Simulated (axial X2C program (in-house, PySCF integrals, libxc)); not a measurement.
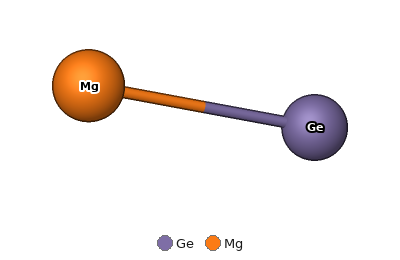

The molecule at the reference distance of 2.592 Å.

**Run report: GeMg, relativistic diatomic calculation**

- system: GeMg, single determinant with Ω = 0 (not the lowest found).
- method: PBE0, two-component X2C with atomic mean-field Coulomb and Gaunt terms, Ge dyall-cv3z, Mg dyall-cv3z (cores contracted) (axial X2C program (in-house, PySCF integrals, libxc))

## Input
```
{"zs": [32, 12], "q": 0, "bas": ["dyall-cv3z", "dyall-cv3z"], "levels": ["PBE0", "HF", "BP86"], "cc": true, "r0": 2.6, "thr": -1.0, "nmax": 90, "npts": 10, "nst": 2, "ntry": 6}
```

The line is the task of a batch: nuclear charges, charge, bases, the levels to run, a first guess of the distance and further settings. This report covers PBE0 with spin-orbit coupling. The log is that of the reference distance 2.592 Å.

Hardware: 1 thread of Intel Xeon @ 2.50GHz (Skylake/Cascade Lake), 64 GiB of memory available, shared host.

The run was one of a batch that the task file lists, launched with:
```bash
python <driver script> task.json out
```

## Output
```
two-component X2C + atomic mean field  PBE0
basis functions 192  fitting functions 923  grid points 5084
iter        total energy     max residual
   1      -2298.110541397     2.91e-01
   2      -2298.132294256     1.96e-03
   3      -2298.132303549     7.47e-04
   4      -2298.132308480     4.54e-04
   5      -2298.132313717     1.18e-04
   6      -2298.132313913     2.29e-05
   7      -2298.132313933     7.25e-06
   8      -2298.132313940     3.60e-06
   9      -2298.132313945     2.88e-06
  10      -2298.132313950     8.26e-07
  11      -2298.132313951     1.51e-07
converged
one-electron -3357.92563331  Coulomb 1078.42876211  exact exchange -23.61355101  xc functional -72.67632761  nuclear repulsion 78.39662384  atomic mean-field constant -0.74218797
```

## The points of the curve

| R (Å) | E (hartree) | dipole (D; origin at the first atom, positive when the second is positive) | highest filled (eV) | lowest empty (eV) |
| --- | --- | --- | --- | --- |
| 2.255 | −2298.119081 | 3.24 | −4.71 | −2.89 |
| 2.359 | −2298.126939 | 3.27 | −4.61 | −2.81 |
| 2.437 | −2298.130253 | 3.27 | −4.56 | −2.76 |
| 2.514 | −2298.131900 | 3.25 | −4.51 | −2.72 |
| 2.592 | −2298.132314 | 3.20 | −4.47 | −2.69 |
| 2.683 | −2298.131685 | 3.10 | −4.44 | −2.72 |
| 2.773 | −2298.130223 | 2.97 | −4.42 | −2.74 |
| 2.890 | −2298.127655 | 2.76 | −4.41 | −2.75 |
| 3.033 | −2298.124013 | 2.48 | −4.42 | −2.76 |

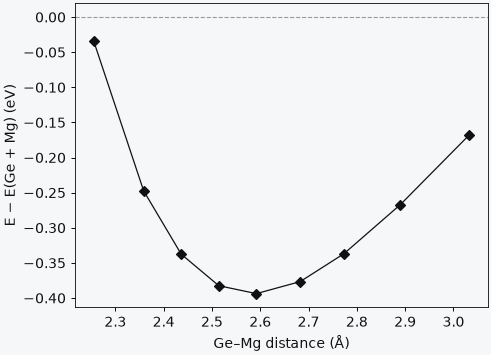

Energy at 9 bond lengths, for one set of occupations held fixed; the line joins the points. A polynomial of degree 6 through 9 points gives rₑ = 2.585 Å, ωₑ = 250.1 cm⁻¹, ωₑxₑ = 2.1 cm⁻¹ and Bₑ = 0.1394 cm⁻¹. The minimum lies 0.39 eV below Ge + Mg, each computed as one determinant at the same level.

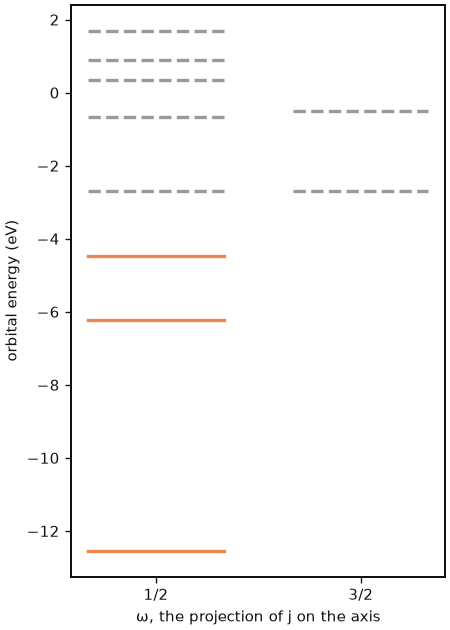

Orbital energies near the frontier at 2.59 Å, filled (solid) and empty (dashed); the Kramers partners at −ω are degenerate and not drawn. The highest filled spinor (1/2; 78 % Ge p, 16 % Mg p) lies at −4.47 eV, the lowest empty one (1/2; 38 % Mg p, 36 % Ge p) at −2.69 eV.

## Summary

| quantity | value |
| --- | --- |
| outcome | converged |
| bond length rₑ | 2.585 Å |
| ωₑ | 250.1 cm⁻¹ |
| energy at the minimum | −2298.13232 hartree |
| depth below the fragments | 0.39 eV |
| wall time | 6.2 s |

## Notes

Caveats: 9 of the 10 points asked for were kept.
